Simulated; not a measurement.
Consider Sc(0001).

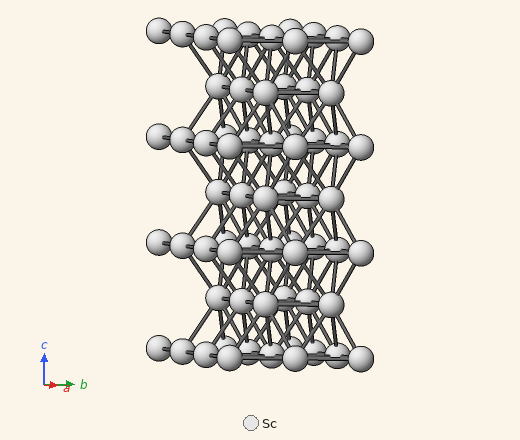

The structure (scandium white). 3×2×1 cells are drawn. Some periodic images of atoms are drawn too.

The cell holds 7 atoms: 7 Sc. Cell: a = 3.310 Å, b = 3.310 Å, c = 33.828 Å, α = 90.0°, β = 90.0°, γ = 60.0°. Vacuum lies along c.

```xyz
7
Lattice="3.3100 0.0000 0.0000 1.6550 2.8665 0.0000 0.0000 0.0000 33.8284" Properties=species:S:1:pos:R:3
Sc    0.0000    0.0000    9.0000
Sc    3.3100    1.9110   11.6381
Sc    0.0000    0.0000   14.2761
Sc    3.3100    1.9110   16.9142
Sc    0.0000    0.0000   19.5523
Sc    3.3100    1.9110   22.1904
Sc    0.0000    0.0000   24.8284
```

Computed with an electronic-structure code: plane-wave DFT, PBE, built-in PAW. Run with metal Sc, face 0001, setting PBE, built-in PAW (420 eV).

Running mean over 2.638 Å of the planar mean; the ramp of the sawtooth is left out.

Question: Give the electron's electrostatic potential energy less the Fermi level against z at this level of theory.

In the vacuum the potential turns flat, and its height over the Fermi level, 3.65 eV, is the work function of the face beside that plateau.

Electron's electrostatic potential energy less the Fermi level against z:

```
z (Å)  electron's electrostatic potential energy less the Fermi level (eV)
    4                                                                 3.64
    6                                                                 3.38
    8                                                                -3.48
   10                                                                -5.26
   12                                                                -5.20
   14                                                                -5.24
   16                                                                -5.24
   18                                                                -5.24
   20                                                                -5.25
   22                                                                -5.19
   24                                                                -5.31
   26                                                                -2.51
   28                                                                 3.46
   30                                                                 3.64
```

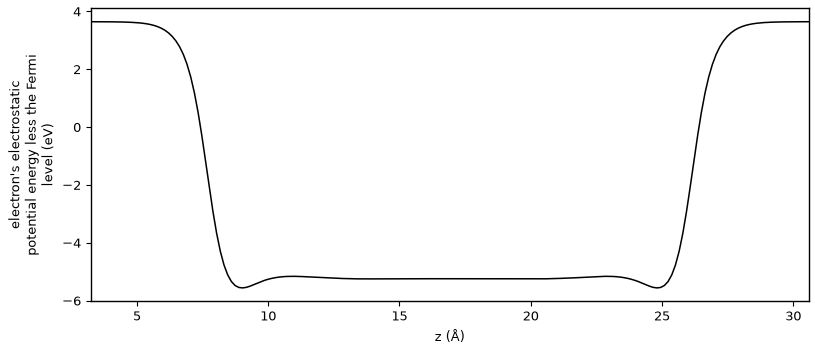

Electron's electrostatic potential energy less the Fermi level, plotted against z.

Measured cost of this study's runs, whether or not they are used above (Sc, 7 atoms, k-mesh 14×14×1), all on 2 threads of Intel Xeon 6975P-C (Granite Rapids), shared host:

| run | level | cutoff | wall time |
| --- | --- | --- | --- |
| SCF | PBE | 420 eV | 40 s |
| SCF | LDA | 420 eV | 42 s |
| SCF | PBEsol | 420 eV | 42 s |
| SCF | RPBE | 420 eV | 43 s |
| SCF | r2SCAN | 500 eV | 67 s |
| SCF | PBE | 1350 eV | 3.2 min |
| SCF | PBE | 1061.2 eV | 2.7 min |
| SCF | LDA | 1061.2 eV | 3.1 min |
| relaxation of atoms | PBE | 420 eV | 50 s |
| SCF (altered settings) | PBE | 420 eV | 1.7 min |

[Logs are printed without paths, hosts, clocks, repeated set-up lines and the standing remarks that a program may print on its own settings, such as how far it seeks lower states.]

[Hosts, paths, dates, database ids (printed as entryN), source tags and the programs' standing remarks are cut or masked in the printed files.]

[Maps of the electrostatic potential energy from the program leave out the sawtooth potential of an applied field or a dipole correction, so their vacuum need not be flat; planar profiles and work functions include it.]
